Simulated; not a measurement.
# TiSe3: a trial structure relaxed, part 2 of 4

Where does TiSe3 go from the start given, Cu3Au (L1_2) type (Pm-3m, No. 221)?

DFT r2SCAN, scalar-relativistic, plane waves, PAW.

**3. Coarse relaxation**

Input file input.yaml:

```yaml
crystal:
  lattice:
    - [4.4946563772, 0.0, 0.0]
    - [0.0, 4.4946563772, 0.0]
    - [0.0, 0.0, 4.4946563772]
  atoms:
    - { symbol: Ti, position: [0.0, 0.0, 0.0], spin: 1.74 }
    - { symbol: Se, position: [0.0, 0.5, 0.5], spin: -0.15 }
    - { symbol: Se, position: [0.5, 0.0, 0.5], spin: -0.15 }
    - { symbol: Se, position: [0.5, 0.5, 0.0], spin: -0.15 }
basis:
  ecutwfc: 500
kpoints:
  mp_grid: { grid: [4, 4, 4] }
hamiltonian:
  xc: r2scan
scf:
  occupations: { method: gaussian, width: 0.1 }
  lower_state_search: "off"
output:
  forces: true
  stress: true
  eigenvalues: true
  populations: true
magnetization:
  spin_polarized: true
relax:
  adjacent_minimum: "off"
  f_tol: 0.04
  max_steps: 70
  cell: { stress_tol: 0.4 }
```

Command:

```
$ dft run input.yaml --threads 1 --pin off --max-ram 2560MiB --backend cpu --events-out ev --progress --plain --runs-dir out
```

Output:

```text
Warning: RAYON_NUM_THREADS=1 ignored (pool sized by the plan → 1); use --threads N
Engine: dft, x86_64-unknown-linux-gnu
Pseudopotentials: kind: paw
Pseudopotential: Ti, paw, valence charge 12, recommended cutoff 500 eV (meta_gga), Ti.paw
Pseudopotential: Se, paw, valence charge 16, recommended cutoff 500 eV (meta_gga), Se.paw
Functional definition: r2SCAN
  parameter k0 = 0.174
  parameter k1 = 0.065
  parameter a1 = 4.9479
  exchange = r2scan_x(k0 = k0, k1 = k1, a1 = a1)
  correlation = r2scan_c
Crystal: 4 atoms, lattice volume = 90.801 Å³
Basis set: ecut = 500 eV, 2325 PW (Γ), exchange–correlation on 144×144×144 points (64 copies of the dense FFT grid, shifted against one another)
Bands: 38, of which v1, the nominal top of the filled ones, is band 30 counted from 1 (29 counted from 0)
Symmetry: 48 space group operations
Space group: Pm-3m (ITA 221), of the structure as read, at distance tolerance 4.5e-5 Å
Magnetic group: BNS 221.92 (UNI 1594), of the structure as read, at distance tolerance 4.5e-5 Å
k-points: 10 of 64
Non-local potential: Ti, projectors of the file, l = 0: 3, l = 1: 2, l = 2: 3, l = 3: 1
Non-local potential: Se, projectors of the file, l = 0: 2, l = 1: 2, l = 2: 3, l = 3: 1
PAW form: soft (Blöchl's): semilocal exchange-correlation on the pseudo side does not see the compensation charge
PAW frozen core: Ti, regenerated for the run's functional (the file was generated under x = pbe(κ = 0.804, μ = 0.2195149727645171), c = pbe(β = 0.06672455060314922))
PAW frozen core: Se, regenerated for the run's functional (the file was generated under x = pbe(κ = 0.804, μ = 0.2195149727645171), c = pbe(β = 0.06672455060314922))
PAW one-centre angular grid: Ti, 590 points (default); XC on 160 Gauss nodes
PAW one-centre angular grid: Se, 590 points (default); XC on 160 Gauss nodes
Initial density: superposition of atomic densities (chi_scale 0.1, normalization cell, long waves kept (reshape's long-wave potential 0.00 eV rms))
Starting moments: Σ|m| = 2.19 μB on 4 of 4 sites
Initial wavefunctions: pseudopotential atomic-orbital guess
Functional: x = r2scan, c = r2scan; τ floored in thin density (d = 2e-4 eV/Å³)
SCF iter   1: F=-18899.280145 eV  HF=-18940.428574 eV  |F-HF|=4.11e1  |Δ(HF+E_count)|=         —  Δρ=1.16e-1 (↑1.16e-1 ↓4.49e-2)  dr2=4.47e1  dr2_τ=3.31e-1  dr2_m=1.47e0  M=2.941 μB ∫|m|=3.695 μB  β_m=0.30  ethr=3.10e-3  ⟨swp⟩=5.3  Hψ=2665  notcnv=0
preconditioner: auto → Kerker (q_TF=auto, 2.546 Å⁻¹)  [metal: Δε(μ)=0.066 eV  Ē_g=7.401 eV  σ=0.100 eV  W_gap=0.36  n_scr=26 (ndim 8)  ℏωp=18.3 eV  f_vac=0.000  D(μ)=3.43/eV (n_scr^D=26)]
spin=Collinear: Kerker preconditioning applied to the charge; magnetization (m = ρ↑ − ρ↓) channel mixes plain (no charge-response kernel on spin).
SCF iter   2: F=-18926.820055 eV  HF=-18938.129006 eV  |F-HF|=1.13e1  |Δ(HF+E_count)|=    2.30e0  Δρ=9.46e-2 (↑9.46e-2 ↓2.34e-2)  dr2=1.32e1  dr2_τ=6.61e-1  dr2_m=2.05e0  M=0.264 μB ∫|m|=0.745 μB  β_m=0.30  ethr=3.10e-3  ⟨swp⟩=3.0  Hψ=1819  notcnv=0  defer=32  κ⁻¹=1.0e0(r=1)
SCF iter   3: F=-18937.530155 eV  HF=-18937.650198 eV  |F-HF|=1.20e-1  |Δ(HF+E_count)|=   4.79e-1  Δρ=1.65e-2 (↑1.65e-2 ↓1.51e-2)  dr2=4.40e-1  dr2_τ=4.64e-2  dr2_m=9.02e-2  M=1.246 μB ∫|m|=2.047 μB  β_m=1.00  ethr=3.10e-3  ⟨swp⟩=2.6  Hψ=1292  notcnv=0  defer=30  κ⁻¹=4.3e-4(r=2)
SCF iter   4: F=-18937.561042 eV  HF=-18937.844799 eV  |F-HF|=2.84e-1  |Δ(HF+E_count)|=   1.95e-1  Δρ=1.51e-2 (↑1.51e-2 ↓1.37e-2)  dr2=5.58e-1  dr2_τ=1.98e-3  dr2_m=9.31e-3  M=1.297 μB ∫|m|=2.167 μB  β_m=1.00  ethr=7.33e-4  ⟨swp⟩=2.0  Hψ=1120  notcnv=0  defer=31  κ⁻¹=6.0e-5(r=3)
SCF iter   5: F=-18937.093562 eV  HF=-18937.762042 eV  |F-HF|=6.68e-1  |Δ(HF+E_count)|=   8.28e-2  Δρ=1.97e-2 (↑1.97e-2 ↓6.70e-3)  dr2=8.61e-1  dr2_τ=7.63e-3  dr2_m=5.89e-2  M=1.410 μB ∫|m|=2.551 μB  β_m=1.00  ethr=7.33e-4  ⟨swp⟩=2.1  Hψ=1440  notcnv=0  defer=31  κ⁻¹=4.1e-5(r=4)
SCF iter   6: F=-18937.357627 eV  HF=-18937.730139 eV  |F-HF|=3.73e-1  |Δ(HF+E_count)|=   3.19e-2  Δρ=1.35e-2 (↑1.35e-2 ↓7.98e-3)  dr2=5.06e-1  dr2_τ=1.03e-3  dr2_m=7.76e-3  M=1.369 μB ∫|m|=2.600 μB  β_m=1.00  ethr=7.33e-4  ⟨swp⟩=2.0  Hψ=1091  notcnv=0  defer=26  κ⁻¹=3.7e-6(r=5)
SCF iter   7: F=-18937.697695 eV  HF=-18937.764724 eV  |F-HF|=6.70e-2  |Δ(HF+E_count)|=   3.46e-2  Δρ=1.40e-2 (↑1.40e-2 ↓3.81e-3)  dr2=1.62e-1  dr2_τ=7.16e-3  dr2_m=5.29e-2  M=1.185 μB ∫|m|=2.182 μB  β_m=0.30  ethr=7.33e-4  ⟨swp⟩=2.0  Hψ=967  notcnv=0  defer=26  κ⁻¹=7.3e-7(r=6)
SCF iter   8: F=-18937.767219 eV  HF=-18937.792150 eV  |F-HF|=2.49e-2  |Δ(HF+E_count)|=   2.74e-2  Δρ=9.94e-3 (↑9.94e-3 ↓1.99e-3)  dr2=8.19e-2  dr2_τ=2.39e-4  dr2_m=2.43e-2  M=1.207 μB ∫|m|=2.188 μB  β_m=1.00  ethr=2.71e-4  ⟨swp⟩=2.0  Hψ=977  notcnv=0  defer=24  κ⁻¹=6.4e-7(r=7)
SCF iter   9: F=-18937.773936 eV  HF=-18937.830361 eV  |F-HF|=5.64e-2  |Δ(HF+E_count)|=   3.82e-2  Δρ=7.82e-3 (↑7.82e-3 ↓1.65e-3)  dr2=8.98e-2  dr2_τ=2.09e-3  dr2_m=1.44e-2  M=1.305 μB ∫|m|=2.318 μB  β_m=1.00  ethr=1.37e-4  ⟨swp⟩=2.0  Hψ=1448  notcnv=0  defer=24  κ⁻¹=1.0e-7(r=8)
SCF iter  10: F=-18937.839429 eV  HF=-18937.834002 eV  |F-HF|=5.43e-3  |Δ(HF+E_count)|=   3.64e-3  Δρ=1.79e-3 (↑1.41e-3 ↓1.79e-3)  dr2=1.02e-2  dr2_τ=1.47e-4  dr2_m=5.65e-4  M=1.297 μB ∫|m|=2.266 μB  β_m=0.30  ethr=1.37e-4  ⟨swp⟩=1.9  Hψ=996  notcnv=0  defer=25  κ⁻¹=7.0e-7(r=8)
SCF iter  11: F=-18937.845437 eV  HF=-18937.841202 eV  |F-HF|=4.23e-3  |Δ(HF+E_count)|=   7.20e-3  Δρ=2.43e-3 (↑2.43e-3 ↓7.99e-4)  dr2=3.66e-3  dr2_τ=1.51e-4  dr2_m=2.07e-3  M=1.284 μB ∫|m|=2.204 μB  β_m=1.20  ethr=1.71e-5  ⟨swp⟩=2.0  Hψ=1135  notcnv=0  defer=25
Mixer restart at iter 11: flushing history
spin-set hold released at iteration 11 (site moments contracting): the magnetisation degrees of freedom join the quasi-Newton model from the next iteration; the mixer history was flushed
SCF iter  12: F=-18937.848724 eV  HF=-18937.844339 eV  |F-HF|=4.39e-3  |Δ(HF+E_count)|=   3.14e-3  Δρ=6.57e-4 (↑6.54e-4 ↓6.57e-4)  dr2=5.61e-4  dr2_τ=1.15e-5  dr2_m=1.45e-4  M=1.297 μB ∫|m|=2.189 μB  β_m=1.20  ethr=6.10e-6  ⟨swp⟩=1.9  Hψ=1008  notcnv=0  defer=25  κ⁻¹=1.0e0(r=1)
SCF iter  13: F=-18937.849134 eV  HF=-18937.846710 eV  |F-HF|=2.42e-3  |Δ(HF+E_count)|=   2.37e-3  Δρ=4.67e-4 (↑4.67e-4 ↓3.51e-4)  dr2=2.47e-4  dr2_τ=3.86e-6  dr2_m=6.54e-6  M=1.301 μB ∫|m|=2.191 μB  β_m=1.20  ethr=9.35e-7  ⟨swp⟩=1.7  Hψ=867  notcnv=0  defer=25  κ⁻¹=8.9e-2(r=2)
SCF iter  14: F=-18937.849257 eV  HF=-18937.847863 eV  |F-HF|=1.39e-3  |Δ(HF+E_count)|=   1.15e-3  Δρ=3.69e-4 (↑3.69e-4 ↓3.09e-4)  dr2=1.67e-4  dr2_τ=9.61e-7  dr2_m=8.75e-7  M=1.300 μB ∫|m|=2.191 μB  β_m=1.20  ethr=4.11e-7  ⟨swp⟩=1.5  Hψ=833  notcnv=0  defer=25  κ⁻¹=1.7e-3(r=3)
SCF iter  15: F=-18937.849397 eV  HF=-18937.849292 eV  |F-HF|=1.05e-4  |Δ(HF+E_count)|=   1.43e-3  Δρ=1.01e-4 (↑9.65e-5 ↓1.01e-4)  dr2=2.92e-5  dr2_τ=2.44e-7  dr2_m=2.17e-6  M=1.298 μB ∫|m|=2.185 μB  β_m=1.20  ethr=2.78e-7  ⟨swp⟩=2.0  Hψ=1404  notcnv=0  defer=25  κ⁻¹=2.3e-4(r=4)
SCF iter  16: F=-18937.849403 eV  HF=-18937.849244 eV  |F-HF|=1.59e-4  |Δ(HF+E_count)|=   4.76e-5  Δρ=4.32e-5 (↑4.26e-5 ↓4.32e-5)  dr2=4.48e-6  dr2_τ=9.13e-8  dr2_m=2.12e-7  M=1.299 μB ∫|m|=2.186 μB  β_m=1.20  ethr=4.87e-8  ⟨swp⟩=2.0  Hψ=963  notcnv=0  defer=25  κ⁻¹=1.8e-4(r=5)
SCF iter  17: F=-18937.849413 eV  HF=-18937.849370 eV  |F-HF|=4.31e-5  |Δ(HF+E_count)|=   1.26e-4  Δρ=3.07e-5 (↑3.07e-5 ↓2.68e-5)  dr2=1.98e-6  dr2_τ=2.76e-8  dr2_m=2.64e-8  M=1.299 μB ∫|m|=2.187 μB  β_m=1.20  ethr=7.47e-9  ⟨swp⟩=2.0  Hψ=1322  notcnv=0  defer=25  κ⁻¹=6.7e-5(r=6)
SCF iter  18: F=-18937.849416 eV  HF=-18937.849416 eV  |F-HF|=2.98e-7  |Δ(HF+E_count)|=   4.60e-5  Δρ=1.92e-5 (↑1.92e-5 ↓1.69e-5)  dr2=5.53e-7  dr2_τ=1.26e-8  dr2_m=2.85e-8  M=1.299 μB ∫|m|=2.188 μB  β_m=1.20  ethr=3.30e-9  ⟨swp⟩=2.0  Hψ=1331  notcnv=0  defer=25  κ⁻¹=1.2e-5(r=7)
SCF iter  19: F=-18937.849416 eV  HF=-18937.849415 eV  |F-HF|=9.01e-7  |Δ(HF+E_count)|=   5.67e-7  Δρ=1.17e-5 (↑1.17e-5 ↓1.08e-5)  dr2=2.42e-7  dr2_τ=2.55e-9  dr2_m=3.00e-9  M=1.299 μB ∫|m|=2.188 μB  β_m=1.20  ethr=9.21e-10  ⟨swp⟩=2.0  Hψ=1130  notcnv=0  defer=25  κ⁻¹=9.0e-6(r=8)
iter 20 did not close the SCF: its close was put off for a magnetic moment that had not settled (scf_convergence_deferred on its scf_iter line)
SCF iter  20: F=-18937.849416 eV  HF=-18937.849416 eV  |F-HF|=2.58e-8  |Δ(HF+E_count)|=   9.35e-7  Δρ=5.69e-6 (↑5.69e-6 ↓3.70e-6)  dr2=4.86e-8  dr2_τ=1.05e-9  dr2_m=1.05e-8  M=1.299 μB ∫|m|=2.188 μB  β_m=1.20  ethr=1.67e-10  ⟨swp⟩=7.4  Hψ=3201  notcnv=0  κ⁻¹=4.3e-5(r=8)
SCF iter  21: F=-18937.849416 eV  HF=-18937.849416 eV  |F-HF|=2.59e-7  |Δ(HF+E_count)|=   2.17e-7  Δρ=2.26e-6 (↑2.26e-6 ↓2.19e-6)  dr2=6.97e-9  dr2_τ=4.94e-10  dr2_m=1.57e-10  M=1.299 μB ∫|m|=2.188 μB  β_m=1.20  ethr=8.10e-11  ⟨swp⟩=1.7  Hψ=2206  notcnv=0  κ⁻¹=1.5e-5(r=8)
SCF iter  22: F=-18937.849416 eV  HF=-18937.849416 eV  |F-HF|=9.38e-8  |Δ(HF+E_count)|=   1.77e-7  Δρ=1.47e-6 (↑1.44e-6 ↓1.47e-6)  dr2=3.18e-9  dr2_τ=1.94e-10  dr2_m=1.16e-10  M=1.299 μB ∫|m|=2.188 μB  ethr=1.16e-11  ⟨swp⟩=3.0  Hψ=1988  notcnv=0
SCF 1 converged in 22 iterations: F = -18937.849416 eV  dr2 = 3.18e-9
relax step   1: F+E_penalty+E_count = -18937.84941633 eV  Δ(F+E_penalty+E_count) = +0.000e0 eV  max|allowed force component| = 2.827e-30 eV/Å  Δτ_max = 0.0000 Å  P = -6.764 GPa  Ω = 90.801 Å³  (22 SCF iters, dr2 threshold 1.00e-7 eV, accepted)
[... 22 lines left out ...]
relax step   2: F+E_penalty+E_count = -18938.07998138 eV  Δ(F+E_penalty+E_count) = -2.306e-1 eV  max|allowed force component| = 6.188e-30 eV/Å  Δτ_max = 0.0000 Å  P = +2.058 GPa  Ω = 78.423 Å³  energy of the carried Pulay correction = +2.236e-3 eV  (13 SCF iters, dr2 threshold 4.00e-7 eV, accepted)
[... 17 lines left out ...]
relax step   3: F+E_penalty+E_count = -18938.09208843 eV  Δ(F+E_penalty+E_count) = -1.211e-2 eV  max|allowed force component| = 1.512e-30 eV/Å  Δτ_max = 0.0000 Å  P = -0.419 GPa  Ω = 80.998 Å³  energy of the carried Pulay correction = +1.744e-3 eV  (10 SCF iters, dr2 threshold 4.00e-7 eV, accepted)
[... 12 lines left out ...]
relax step   4: F+E_penalty+E_count = -18938.09278792 eV  Δ(F+E_penalty+E_count) = -6.995e-4 eV  max|allowed force component| = 3.513e-31 eV/Å  Δτ_max = 0.0000 Å  P = -0.018 GPa  Ω = 80.550 Å³  energy of the carried Pulay correction = +1.829e-3 eV  (7 SCF iters, dr2 threshold 4.00e-7 eV, accepted)
[... 13 lines left out ...]
relax step   5: F+E_penalty+E_count = -18938.09130531 eV  Δ(F+E_penalty+E_count) = +1.483e-3 eV  max|allowed force component| = 4.068e-31 eV/Å  Δτ_max = 0.0000 Å  P = -0.029 GPa  Ω = 80.550 Å³  stress off target by 2.89e-2 GPa  SCF on the basis re-selected at this cell (its energy is not comparable with the rows above)  (7 SCF iters)
basis re-selected at this cell: Δ(F+E_penalty+E_count) = +1.483e-3 eV, ΔP = -0.011 GPa vs the last step (what re-selecting the basis moved, of the pressure what is left beyond the Pulay correction that the steps carried, after the strain that the cell walked since its last selection, with what the two solves' SCF thresholds leave and, on support functions, any second-order correction that the steps lacked; it is no measure of the basis error at this ecutwfc). The dense FFT grid was sized anew with the basis: this SCF ran on 32×32×32 points, the steps before it on 36×36×36, so part of this shift can come from that change (see relax.cell in the input reference). This SCF's stress stands 2.89e-2 GPa from its target on what of the cell is left free (relax.cell.stress_tol is 4.00e-1 GPa) and its largest allowed force component is 4.07e-31 eV/Å (relax.f_tol is 4.00e-2 eV/Å): within both
SCF converged after 7 iterations
Stability not checked: this state was not tested for a lower state beside it, because the mixer in use, unlike msr1, does not test its closes by its own steps (another_mixer; see scf.mixing.algorithm and scf.lower_state_search)
Magnetization: 1.2621 μB (30.6310 up, 29.3690 down)
Absolute magnetization: 1.9835 μB (∫|ρ↑−ρ↓|, with the PAW one-centre terms)
Spin contamination: 0.1755 ħ² per cell (⟨S²⟩ above its minimum at these occupations)
Per-site moments (μB) at R_I (Å): [(1.4642698379509667, 1.2596918944067546), (-0.10960034023329303, 1.2596918944067546), (-0.10960034023329261, 1.2596918944067546), (-0.1096003402332927, 1.2596918944067546)]
Free energy (F): -18938.091305 eV
Harris-Foulkes:  -18938.091305 eV  (|F-HF|=9.46e-11)
Internal energy: -18938.079766 eV  (E = F + TS)
E sigma→0 (E₀):  -18938.085536 eV
Entropy (-TS):   -0.011539 eV (-2.885 meV/atom)
Fermi energy:    11.621229 eV
--- Per-component energies (eV) ---
  E_band       = -1239.418020
  E_kinetic    = 625.154920
  E_local      = -7177.292523  (includes V_loc(G=0)·N_el)
  E_nonlocal   = -1770.933514
  E_hartree    = 3535.728757
  E_xc         = -386.126761
  E_vxc        = -448.017688  (∫ρ·V_xc dr)
  E_paw        = -6834.797786  (= ΣΔE_a)
  E_vpaw       = 435.353894  (= ΣTr[D̂ρ^β])
  E_aug_tail   = -0.000542  (compensation charges beyond the density's cutoff)
  E_vtau       = 24.860694  (kinetic-family band-sum trace: ∫τ·v_τ [+ j·A + Jᵃ·Aᵃ] dr)
  E_ewald      = -6924.264548
  E_core_change = -5.547768  (= ΣΔE_core)
  E_smearing   = -0.011539  (= −TS)
  E_closure    = 0.000000  (closes the sum)
  Σ components = -18938.091305   (vs F -18938.091305, Δ=0.00e0)
--- Forces (eV/Å), atoms counted from 1 ---
  atom   1  Ti    -0.00000000    -0.00000000     0.00000000
  atom   2  Se     0.00000000    -0.00000000    -0.00000000
  atom   3  Se    -0.00000000     0.00000000    -0.00000000
  atom   4  Se     0.00000000    -0.00000000     0.00000000
  max |Σ_I F_I| component: 3.12e-31 eV/Å
--- Stress (GPa, compression-positive) ---
       -0.028888       0.000000       0.000000
        0.000000      -0.028888      -0.000000
        0.000000      -0.000000      -0.028888
  P = ⅓ Tr σ = -0.0289 GPa (-0.289 kbar)
--- Band table (eV; the first three rows and the last of 20) ---
  k-point 0 ↑: bands = ["-48.7980", "-37.5858", "-37.5771", "-37.5771", "-37.5544", "-37.5544", "-37.5544", "-37.5371", "-37.5371", "-37.5371", "-37.4499", "-37.4499", "-37.4499", "-37.4489", "-37.4489", "-37.4399", "-24.0560", "-24.0560", "-24.0560", "-4.6948", "-0.6034", "-0.6034", "5.9200", "5.9200", "5.9200", "10.3922", "10.3922", "10.3922", "10.7743", "10.7743", "11.8639", "11.8639", "11.8639", "12.4614", "12.7339", "12.7339", "12.7339", "19.1279"]
[... 3 lines left out ...]
--- Relaxed structure (4 steps of the walk, 4 accepted, 1 SCFs on fresh bases) ---
  F+E_penalty+E_count = -18938.09130531 eV   max|allowed force component| = 4.068e-31 eV/Å   (the final SCF, on the basis selected at the relaxed cell)
  cell:  # Å, volume = 80.5501 Å³
    - [4.318723300561185, 3.091518796146594e-33, -7.703719777548943e-34]
    - [3.091518796146594e-33, 4.318723300561185, 2.567906592516314e-34]
    - [0.0, 2.567906592516314e-34, 4.318723300561185]
  atoms:
    - { symbol: Ti, position: [-9.641098253595525e-35, -3.570777130961158e-36, 7.141554261918359e-36] }
    - { symbol: Se, position: [1.0355253679783189e-34, 0.5, 0.5] }
    - { symbol: Se, position: [0.5, 7.141554261917008e-36, 0.5] }
    - { symbol: Se, position: [0.5, 0.5, 1.0712331392878647e-35] }
--- Löwdin populations: 4 sites ---
  site symbol       q [e]    m [muB]
     0     Ti     11.1259     1.6685
     1     Se     16.2281    -0.1383
     2     Se     16.2281    -0.1383
     3     Se     16.2281    -0.1383
  spilling = 0.003166 (of n_electrons = 60.000000)
```

Wall time 40 s (1 thread of INTEL XEON PLATINUM 8581C at 2.30GHz (Emerald Rapids), shared host); peak memory 0.69 GiB.

The steps of the relaxation:

| step | energy from step 1 (eV/cell) | largest force component (eV/Å) | pressure (GPa) | volume (Å³) |
| --- | --- | --- | --- | --- |
| 1 | 0.0000 | 0.0000 | -6.76 | 90.80 |
| 2 | -0.2306 | 0.0000 | 2.06 | 78.42 |
| 3 | -0.2427 | 0.0000 | -0.42 | 81.00 |
| 4 | -0.2434 | 0.0000 | -0.02 | 80.55 |
| 5 | -0.2419 | 0.0000 | -0.03 | 80.55 |

Step 1 is the start. Step 5 repeats the geometry before it on a plane-wave basis chosen anew for that cell, so its energy need not be comparable with the rows above.

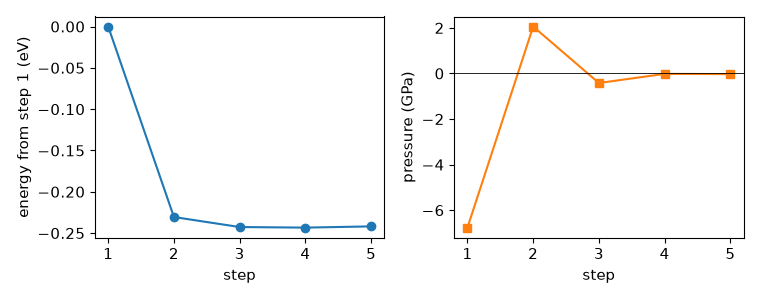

Energy and pressure along the relaxation.

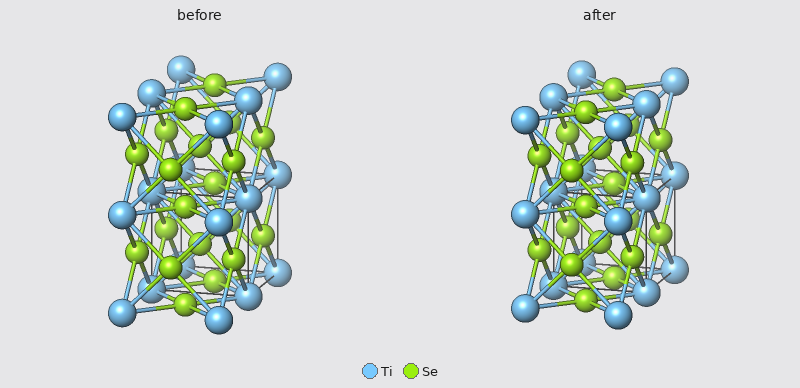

Before and after, at one scale.

|  | before | after | change |
| --- | --- | --- | --- |
| a (Å) | 4.495 | 4.319 | -3.9 % |
| b (Å) | 4.495 | 4.319 | -3.9 % |
| c (Å) | 4.495 | 4.319 | -3.9 % |
| volume (Å³/atom) | 22.70 | 20.14 | -11.3 % |
| shortest distance (Å) | 3.178 | 3.054 | -3.9 % |
| space group (0.01 Å) | Pm-3m | Pm-3m | same |

The run keeps the 48 symmetry operations of the start, so it could not have lowered the symmetry.

Per atom:

```tsv
atom	moment in the atom's sphere (μB)	Löwdin electrons
Ti1	1.46	11.13
Se2	-0.11	16.23
Se3	-0.11	16.23
Se4	-0.11	16.23
```

The Löwdin counts miss 0.19 of the 60 electrons, which the atomic orbitals do not span, so they are no charges.

(Part 2 of 4 ends here.)
